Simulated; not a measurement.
# Is the response still linear at 0.3 V/Å? 2H-LaBr2 bilayer, 2H (AA')

The dipole of a slab grows in proportion to a weak field along its normal. Does the weak-field slope carry to a strong field?

**Method.** Plane waves with PAW datasets (the program's set soft_2), LDA; atoms held at their relaxed places, 18 Å of vacuum, dipole correction, cell area 14.00 Å², spin-polarised, 12×12 k-points, smearing 0.05 eV. Without field the slab has no gap over 0.05 eV.

```
  run  field (V/Å)  dipole (e·Å)
run 1        −0.05      −0.04547
run 2         0.00       0.00000
run 3         0.05       0.04547
run 4         0.10       0.09095
run 5         0.30             ?
```

**Question.** What value belongs in the row marked “?”, and how far can the other rows tell?

A least-squares line through the 4 rows shown has slope 0.909460 and intercept 0.000001; no row lies more than 0.00001 e·Å off it. A perfect conductor with that slope would be 180.95 × 0.90946 / 14.00 = 11.75 Å thick. At 0.30 it gives 0.909460 × 0.30 + 0.000001 = 0.27284 e·Å, beyond the rows fitted. Rounding and scatter of the rows alone allow about ±0.00002 e·Å there.

The run itself gives 0.27318 e·Å: a miss of +0.00034 e·Å. That is under 1 % of the induced dipole, so the response is still linear.

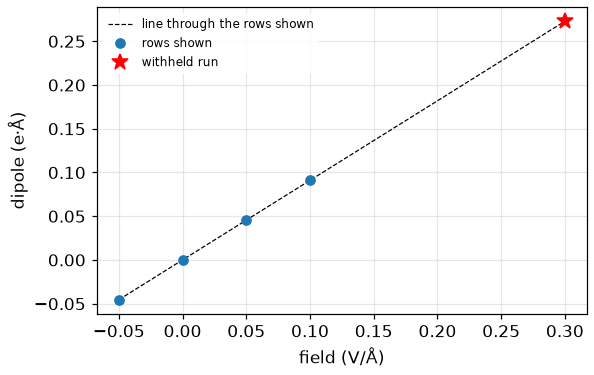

The fit and the withheld run.

**Limits.** Ions are held, so this is the electronic response. Of the series that stay linear within 1 %, this collection keeps about one in seven, and it keeps all that bend. With a small gap or none the response hangs on mesh and smearing, which were not varied here. Spin-orbit coupling is left out, which changes the bands of elements this heavy.

Measured cost of this study's runs, whether or not they are used above (LDA, spin-polarised, LaBr2, 6 atoms, k-mesh 12×12×1, cutoff 420 eV), all on 4 threads of Arm Neoverse V1, shared host:

| run | runs | wall time |
| --- | --- | --- |
| cell relaxation | 1 | 3.3 min |
| SCF, bands and DOS | 2 | 45 to 48 s each |
| SCF and bands | 4 | 36 to 37 s each |

[Logs are printed without paths, hosts, clocks, repeated set-up lines and the standing remarks that a program may print on its own settings, such as how far it seeks lower states.]
